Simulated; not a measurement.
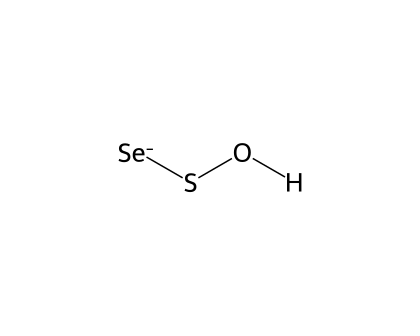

Figure made from data computed with an electronic-structure code.

State: charge −1, singlet.

Give its SMILES.

OS[Se-]

Give the formula, hydrogens included.

HOSSe, charge -1.

An optimisation with PBE0-D4/def2-TZVPD gave a structure of which point group?

C1.

Timing: the PBE0-D4/def2-TZVPD relaxation behind this (4 atoms in its input) took 16 s of wall time on 2 threads of Intel Xeon 6975P-C. The host was shared, so the time is rough. The program was a development build.
